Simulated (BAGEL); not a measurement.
**ROHF/aug-cc-pVDZ (density fitting with qzvpp-jkfit) run of GeNH3 (SMILES [N][GeH3])**

What is the energy change on altering one bond length of GeNH3 at ROHF/aug-cc-pVDZ (density fitting with qzvpp-jkfit)? 

Program for the calculation: BAGEL 1.2.2.

6 further runs of the same task are left out: 6 that didn't finish.

## 1. The molecule

The species is GeNH3 (5 atoms), meant as a triplet with charge 0. As SMILES, `[N][GeH3]`. The shape comes from GFN2-xTB, which is rough for such elements, and wasn't checked as a minimum.

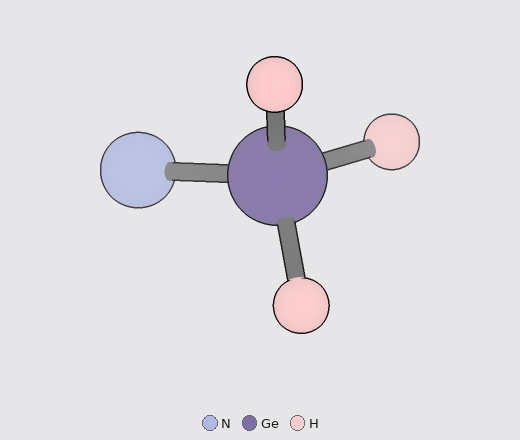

The structure, seen from a chosen angle (nitrogen light blue, germanium purple, hydrogen pink).

## 2. A single-point energy at ROHF/aug-cc-pVDZ (density fitting with qzvpp-jkfit)

input.json reads:

```json
{ "bagel": [

{
  "title": "molecule",
  "basis": "aug-cc-pvdz.json",
  "df_basis": "qzvpp-jkfit",
  "angstrom": true,
  "geometry": [
    { "atom": "N", "xyz": [   -0.957900,    0.020900,    1.433700 ] },
    { "atom": "Ge", "xyz": [    0.005750,   -0.000130,   -0.008750 ] },
    { "atom": "H", "xyz": [   -0.726050,    0.592710,   -1.180850 ] },
    { "atom": "H", "xyz": [    0.400050,   -1.397520,   -0.399400 ] },
    { "atom": "H", "xyz": [    1.278160,    0.784040,    0.155290 ] }
  ]
},
{ "title": "rohf", "nopen": 2 },
{ "title": "print", "file": "orbitals.molden", "orbitals": true }

]}
```

The basis set aug-cc-pVDZ is read from a file made from the Basis Set Exchange's data (not shown).

Run with:

```console
$ BAGEL_NUM_THREADS=1 BAGEL input.json > input.out
```

The log of the run:

```text
* using 1 threads per process

  ===============================================================
  ===============================================================

  *** Geometry ***

  { "atom" : "N", "xyz" : [     -1.810169,      0.039495,      2.709300 ] },
  { "atom" : "Ge", "xyz" : [      0.010866,     -0.000246,     -0.016535 ] },
  { "atom" : "H", "xyz" : [     -1.372036,      1.120060,     -2.231483 ] },
  { "atom" : "H", "xyz" : [      0.755985,     -2.640930,     -0.754757 ] },
  { "atom" : "H", "xyz" : [      2.415372,      1.481621,      0.293456 ] },

  Number of auxiliary basis functions:      397

  Since a DF basis is specified, we compute 2- and 3-index integrals:
    o Being stored without compression. Storage requirement is 0.023 GB

  Number of basis functions:       86
  Number of electrons      :       42

    * METHOD: MOLECULE                             0.14

  *** Open-shell HF ***

  === Nuclear Repulsion ===
   106.9059123773

      * DIIS with orbital gradients will be used.

  === ROHF iteration (aug-cc-pvdz.json) ===
      0      -2130.82264278          0.06116920           0.08
      1      -2130.74506919          0.07273906           0.08
      2      -2130.22638922          0.08418539           0.08
      3      -2131.37567419          0.01426070           0.08
      4      -2131.43125028          0.00443465           0.08
      5      -2131.44117329          0.00166998           0.08
      6      -2131.44254464          0.00033174           0.08
      7      -2131.44260513          0.00007731           0.08
      8      -2131.44259576          0.00002365           0.08
      9      -2131.44260119          0.00000789           0.08
     10      -2131.44259990          0.00000134           0.08
     11      -2131.44259999          0.00000043           0.08
     12      -2131.44260007          0.00000010           0.08
     13      -2131.44260011          0.00000004           0.08
     14      -2131.44260011          0.00000003           0.08
     15      -2131.44260011          0.00000002           0.08
     16      -2131.44260011          0.00000002           0.08
     17      -2131.44260011          0.00000001           0.08
    * SCF iteration converged.

    * S^2 (ROHF) is 2.0000

    * Permanent dipole moment:
           (   -0.284838,     0.006220,     0.426675) a.u.

    * METHOD: ROHF                                 1.53

    * METHOD: PRINT                                0.01

  ===============================================================
```

It took 1.9 s on 1 thread of Arm Neoverse V2, shared host; peak memory 0.099 GiB.

## 3. The distorted shape at the same level

hf.json reads:

```json
{ "bagel" : [

{
  "title" : "molecule",
  "basis" : "aug-cc-pvdz.json",
  "df_basis" : "qzvpp-jkfit",
  "angstrom" : true,
  "geometry" : [
    { "atom" : "N", "xyz" : [   -0.591999,   -0.275521,    2.019752 ] },
    { "atom" : "Ge", "xyz" : [    0.371651,   -0.296551,    0.577302 ] },
    { "atom" : "H", "xyz" : [   -0.726050,    0.592710,   -1.180850 ] },
    { "atom" : "H", "xyz" : [    0.765951,   -1.693941,    0.186652 ] },
    { "atom" : "H", "xyz" : [    1.644061,    0.487619,    0.741342 ] }
  ]
},
{ "title" : "rohf", "nopen" : 2 },
{ "title" : "print", "file" : "orbitals.molden", "orbitals" : true }

]}
```

The basis set aug-cc-pVDZ is read from a file made from the Basis Set Exchange's data (not shown).

Run with:

```console
$ BAGEL_NUM_THREADS=1 BAGEL hf.json > hf.out
```

The log of the run:

```text
* using 1 threads per process

  ===============================================================
  ===============================================================

  *** Geometry ***

  { "atom" : "N", "xyz" : [     -1.118716,     -0.520659,      3.816778 ] },
  { "atom" : "Ge", "xyz" : [      0.702319,     -0.560400,      1.090943 ] },
  { "atom" : "H", "xyz" : [     -1.372036,      1.120060,     -2.231483 ] },
  { "atom" : "H", "xyz" : [      1.447438,     -3.201085,      0.352721 ] },
  { "atom" : "H", "xyz" : [      3.106825,      0.921466,      1.400933 ] },

  Number of auxiliary basis functions:      397

  Since a DF basis is specified, we compute 2- and 3-index integrals:
    o Being stored without compression. Storage requirement is 0.023 GB

  Number of basis functions:       86
  Number of electrons      :       42

    * METHOD: MOLECULE                             0.14

  *** Open-shell HF ***

  === Nuclear Repulsion ===
   102.7976699859

      * DIIS with orbital gradients will be used.

  === ROHF iteration (aug-cc-pvdz.json) ===
      0      -2130.60605177          0.06657866           0.08
      1      -2129.41661287          0.12300521           0.08
      2      -2127.78595953          0.12002945           0.08
      3      -2130.88075324          0.05386319           0.08
      4      -2131.29469562          0.01420523           0.08
      5      -2131.35285212          0.00416693           0.08
      6      -2131.36449970          0.00273201           0.08
      7      -2131.36964587          0.00039498           0.08
      8      -2131.37053773          0.00022471           0.08
      9      -2131.37062658          0.00008541           0.08
     10      -2131.37059436          0.00004048           0.08
     11      -2131.37058896          0.00003080           0.08
     12      -2131.37059303          0.00002416           0.08
     13      -2131.37059456          0.00001398           0.08
     14      -2131.37059476          0.00000730           0.08
     15      -2131.37059461          0.00000256           0.08
     16      -2131.37059533          0.00000115           0.08
     17      -2131.37059545          0.00000040           0.08
     18      -2131.37059537          0.00000017           0.08
     19      -2131.37059537          0.00000011           0.08
     20      -2131.37059538          0.00000003           0.08
     21      -2131.37059538          0.00000001           0.08
     22      -2131.37059537          0.00000001           0.08
    * SCF iteration converged.

    * S^2 (ROHF) is 2.0000

    * Permanent dipole moment:
           (   -0.585186,     0.249731,    -0.055357) a.u.

    * METHOD: ROHF                                 1.92

    * METHOD: PRINT                                0.01

  ===============================================================
```

Wall time 2.2 s (1 thread of Arm Neoverse V2, shared host); peak memory 0.099 GiB.

## 4. Outcome

At ROHF/aug-cc-pVDZ (density fitting with qzvpp-jkfit):

```
                                                          quantity           value
                                         first shape: total energy  -2131.44260 Eh
                                        first shape: dipole moment          1.30 D
                                                 first shape: ⟨S²⟩           2.000
                                     distorted shape: total energy  -2131.37060 Eh
                                    distorted shape: dipole moment          1.62 D
                                             distorted shape: ⟨S²⟩           2.000
energy change with the Ge2–H3 bond stretched from 1.504 to 2.255 Å        1.959 eV
```

With the Ge2–H3 bond stretched from 1.504 to 2.255 Å the energy rises by 1.96 eV (189 kJ/mol). The first shape isn't relaxed at this level, so the change isn't measured from a minimum.
